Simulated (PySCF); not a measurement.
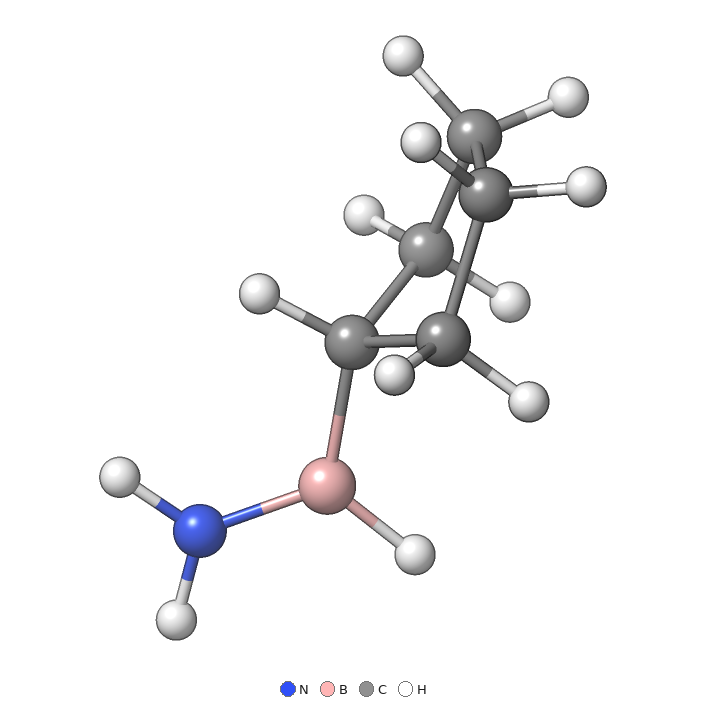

Computed geometry: GFN2-xTB optimisation. No frequency run is at hand to confirm it as a minimum. Level of theory: CAM-B3LYP/def2-SVPD, gas phase (PySCF 2.14.0). Excitations: vertical, linear response.

What does the calculation give?

The species is C5H12BN (`NBC1CCCC1`).
- dipole moment: 1.66 D
- HOMO energy (Kohn–Sham orbital): −9.52 eV
- LUMO energy (Kohn–Sham orbital): 1.08 eV
- HOMO–LUMO gap: 10.60 eV
- mean static polarisability: 79.2 bohr³
- lowest vertical singlet excitation: 7.18 eV
- its oscillator strength: 0.000
- brightest of the 8 lowest singlets: 8.24 eV
- its oscillator strength: 0.26

The geometry is semi-empirical. Around B such bond lengths and angles can be off by a tenth of an ångström or more and by several degrees, and values that hang on the shape move with them.

The TDDFT CAM-B3LYP/def2-SVPD run behind this (19 atoms in its input) took 57 s (wall time) on one thread (processor not recorded).
